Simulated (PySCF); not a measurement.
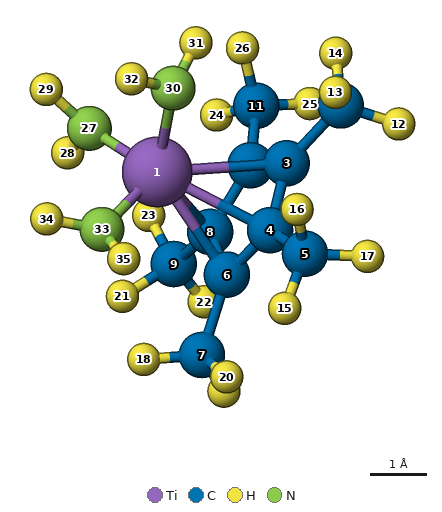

This is the input geometry for a relaxation of C$_{10}$H$_{21}$N$_{3}$Ti. The picture is a ball-and-stick view, seen from a free direction.

The start comes from GFN2-xTB. Its atoms were then displaced at random by about 0.03 Å.

Computed with PySCF 2.14.0, density-fitted response routines, PBE0-D3(BJ)/def2-SVP geometry optimisation, gas phase.

```xyz
35

Ti    0.0525   -0.0595   -1.2126
C    -1.1622    2.4136    0.9506
C    -0.5584    1.0754    0.7539
C    -1.0917   -0.1517    0.7648
C    -2.6962   -0.3074    0.8248
C    -0.2390   -1.1816    0.7692
C    -0.4377   -2.6815    0.9030
C     1.1081   -0.5807    0.7521
C     2.3436   -1.3466    0.9584
C     0.8869    0.8047    0.8109
C     1.9491    1.8438    0.9204
H    -1.4472    2.5603    2.0153
H    -2.1113    2.5541    0.2924
H    -0.5004    3.2388    0.7371
H    -3.0145   -1.3587    0.7685
H    -3.1694    0.3291    0.0824
H    -3.0451    0.1284    1.8078
H    -0.0780   -3.1979    0.0657
H     0.0032   -3.0793    1.8159
H    -1.6049   -2.8774    0.9768
H     2.2722   -2.2727    0.2727
H     2.5355   -1.7123    1.9153
H     3.2239   -0.7306    0.5176
H     2.9459    1.4146    0.7610
H     1.9838    2.3005    1.8841
H     1.8304    2.6658    0.1278
N     1.6004    0.1606   -2.0610
H     2.4182   -0.3788   -1.8553
H     1.6981    0.4546   -3.1185
N    -1.0092    1.3855   -2.1408
H    -0.7105    2.3056   -1.9690
H    -1.3012    1.2019   -3.1075
N    -0.6828   -1.4422   -2.0745
H    -0.5065   -1.7002   -3.0718
H    -1.6307   -1.7751   -1.8883
```

What does the optimiser find from here?

H31 moves most after the best rigid fit: 0.59 Å. Largest moves by element: H 0.59 Å, C 0.16 Å, N 0.13 Å, Ti 0.09 Å. Near-neighbour distances that change, for instance: Ti1–N30 2.019 → 1.898 Å, C4–C5 1.613 → 1.494 Å, Ti1–N27 1.779 → 1.896 Å, Ti1–N33 1.788 → 1.896 Å. Bond angles that change, for instance: Ti1–N30–H31 115.5° → 130.3°, C3–C4–C6 116.9° → 107.9°, Ti1–C3–C2 130.8° → 123.1°. Among other motions, torsion angles change about C10–C11 by about 20°. The energy falls by 225.9 kJ/mol in 26 geometry steps. The run took 19 min on 2 threads of AMD EPYC 9R45 96-Core Processor (shared host).

The structure at the end:

```xyz
35

Ti   -0.0097    0.0064   -1.2402
C    -1.0787    2.4740    0.8774
C    -0.4762    1.1107    0.8068
C    -1.2078   -0.1159    0.8025
C    -2.6982   -0.2212    0.7770
C    -0.2726   -1.1824    0.8129
C    -0.5730   -2.6427    0.8763
C     1.0361   -0.6187    0.7948
C     2.3105   -1.3977    0.8140
C     0.9083    0.7989    0.8174
C     2.0283    1.7851    0.8534
H    -1.2284    2.7892    1.9240
H    -2.0606    2.5035    0.3833
H    -0.4382    3.2313    0.4009
H    -3.0283   -1.2472    0.5629
H    -3.1236    0.4314   -0.0004
H    -3.1412    0.0715    1.7437
H     0.0712   -3.2152    0.1938
H    -0.4178   -3.0325    1.8966
H    -1.6165   -2.8572    0.6049
H     2.2573   -2.2814    0.1604
H     2.5475   -1.7552    1.8307
H     3.1637   -0.7878    0.4835
H     2.9114    1.4127    0.3166
H     2.3324    2.0050    1.8910
H     1.7424    2.7370    0.3840
N     1.6970    0.2224   -2.0368
H     2.6113   -0.0490   -1.6875
H     1.8063    0.8337   -2.8412
N    -1.0604    1.3590   -2.0569
H    -1.2584    2.3086   -1.7563
H    -1.6661    1.1102   -2.8338
N    -0.6709   -1.5729   -2.0537
H    -0.1607   -1.9904   -2.8270
H    -1.3816   -2.2201   -1.7259
```

After the run, drawn alike:

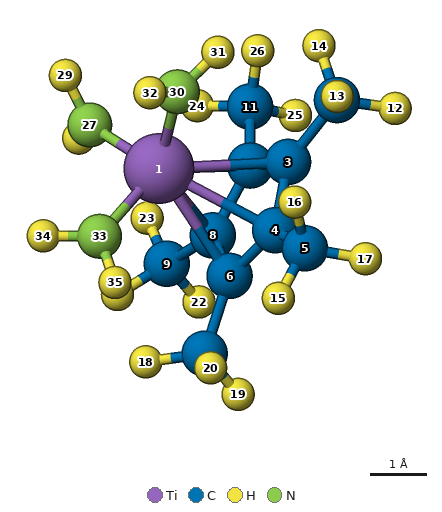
